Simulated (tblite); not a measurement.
## Run report: CH$_{3}$AsCuNS, energy and gradient calculation

The run: energy and gradient calculation of CH$_{3}$AsCuNS (Cu(AsH3)(NCS)), SMILES S=C=[N][Cu]<-[AsH3]. Method and program: GFN1-xTB, U-SCC (tblite 0.8.0).

A bond length was changed on purpose from its optimised value.

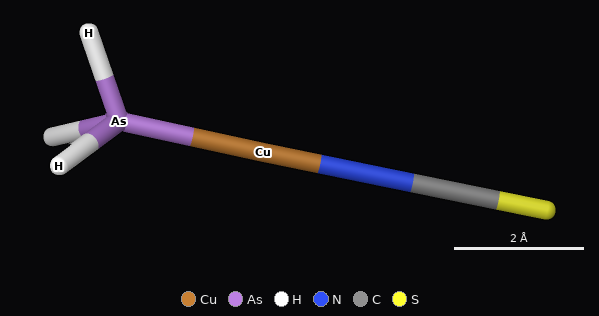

*The structure as given in the input (stick view, seen at a tilt). Sticks mark near contacts.*

Input file (run.py):
```python
"""GFN1-xTB energy and gradient"""
import json
import numpy as np
from tblite.interface import Calculator

symbols = ["Cu", "As", "H", "H", "H", "N", "C", "S"]
numbers = np.array([29, 33, 1, 1, 1, 7, 6, 16])
positions = np.array([
    [-0.083898, 0.158436, -0.413922],
    [-0.087488, 0.143436, 1.893198],
    [-1.322328, 0.283346, 2.698648],
    [0.655802, 1.149346, 2.688098],
    [0.488460, -1.167310, 2.815390],
    [-0.070968, 0.187576, -2.197892],
    [-0.060078, 0.207626, -3.379402],
    [-0.045388, 0.234376, -4.946162],
]) / 0.5291772

calculator = Calculator("GFN1-xTB", numbers, positions, charge=0, uhf=0)
calculator.set("accuracy", 0.1)
calculator.add("spin-polarization", 1.0)
res = calculator.singlepoint()

print(f"total energy: {res.get('energy'):.8f} Eh")
eps = np.atleast_2d(res.get("orbital-energies")) * 27.211386
occ = np.atleast_2d(res.get("orbital-occupations"))
filled = occ.sum(axis=0) if eps.shape[0] == 1 else occ[0]
homo = np.nonzero(filled > 0.5)[0].max()
print("  MO   occupation   energy/eV")
for i in range(max(0, homo - 4), min(eps.shape[1], homo + 5)):
    print(f"{i + 1:4d} {filled[i]:10.4f} {eps[0, i]:12.4f}")
mu = res.get("dipole") * 2.541746
print(f"Dipole moment: {np.linalg.norm(mu):.4f} D, components " + " ".join(f"{c:.4f}" for c in mu))
q = res.get("charges")
g = res.get("gradient")
print("atom     charge      dE/dx        dE/dy        dE/dz   (Eh/bohr)")
for i, s in enumerate(symbols):
    print(f"{s:<2}{i + 1:<3} {q[i]:9.4f} {g[i, 0]:12.7f} {g[i, 1]:12.7f} {g[i, 2]:12.7f}")
print(f"gradient norm {np.linalg.norm(g):.6f} Eh/bohr")
out = {k: np.asarray(res.get(k)).tolist() for k in ("energy", "gradient", "charges", "dipole", "orbital-energies", "orbital-occupations")}
out.update(symbols=symbols, positions=(positions * 0.529177210903).tolist())
json.dump(out, open("results.json", "w"))
```

Launch command:
```bash
python run.py
```

The program's output:
```
------------------------------------------------------------
  cycle        total energy    energy error   density error
------------------------------------------------------------
      1     -17.18298916985  -1.7320119E+01   4.3996894E-01
      2     -17.23001822285  -4.7029053E-02   2.9947998E-01
      3     -17.25589889551  -2.5880673E-02   2.0673915E-01
      4     -17.43643430520  -1.8053541E-01   7.2161909E-02
      5     -17.45703473339  -2.0600428E-02   1.3264212E-02
      6     -17.45766303971  -6.2830632E-04   4.7997910E-03
      7     -17.45774692910  -8.3889389E-05   2.2134828E-03
      8     -17.45774263393   4.2951647E-06   1.3796727E-03
      9     -17.45775437840  -1.1744470E-05   8.5830384E-05
     10     -17.45775440709  -2.8685140E-08   6.2450873E-06
     11     -17.45775440721  -1.2486367E-10   1.7873664E-06
------------------------------------------------------------

 total:                                   0.035 sec
total energy: -17.45775441 Eh
  MO   occupation   energy/eV
  13     1.0000     -11.5236
  14     1.0000     -11.5235
  15     1.0000     -11.1389
  16     1.0000     -10.0587
  17     1.0000     -10.0537
  18     0.0000      -8.0092
  19     0.0000      -7.4970
  20     0.0000      -5.4335
  21     0.0000      -5.3179
Dipole moment: 8.1706 D, components -0.2756 0.4142 8.1554
atom     charge      dE/dx        dE/dy        dE/dz   (Eh/bohr)
Cu1      0.1466   -0.0000647    0.0006291   -0.0154349
As2      0.1108   -0.0134015    0.0296356   -0.0259480
H 3      0.0491   -0.0037894    0.0014021    0.0036869
H 4      0.0487    0.0017351    0.0040866    0.0036495
H 5      0.0180    0.0155600   -0.0355684    0.0254400
N 6     -0.4117    0.0001598    0.0004399   -0.0209454
C 7      0.2844   -0.0001690   -0.0005917    0.0261738
S 8     -0.2459   -0.0000303   -0.0000332    0.0033782
gradient norm 0.072959 Eh/bohr
```

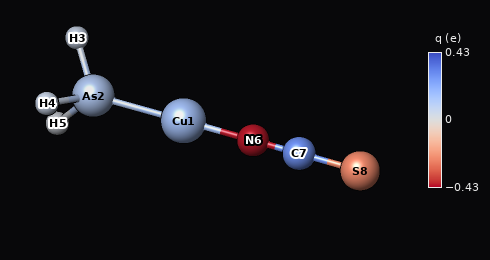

*Mulliken charges, as the colour of each atom (ball-and-stick view, seen at a tilt; atoms are numbered from 1 in the order of the input).*

By element: Cu +0.15, As +0.11, H +0.02 to +0.05, N −0.41, C +0.28 and S −0.25 e.

Results in brief:

| quantity | value |
| --- | --- |
| outcome | converged |
| total energy | −17.457754 hartree |
| basis functions | 41 |
| largest force | 2.387 eV/Å |
| HOMO | −10.05 eV |
| LUMO | −8.01 eV |
| dipole moment | 8.17 D |
| hardware | 1 thread of Intel Xeon @ 2.50GHz (Skylake/Cascade Lake), 189 GiB of memory available, shared host |
| wall time | 0.58 s |
| peak memory | 0.068 GiB |
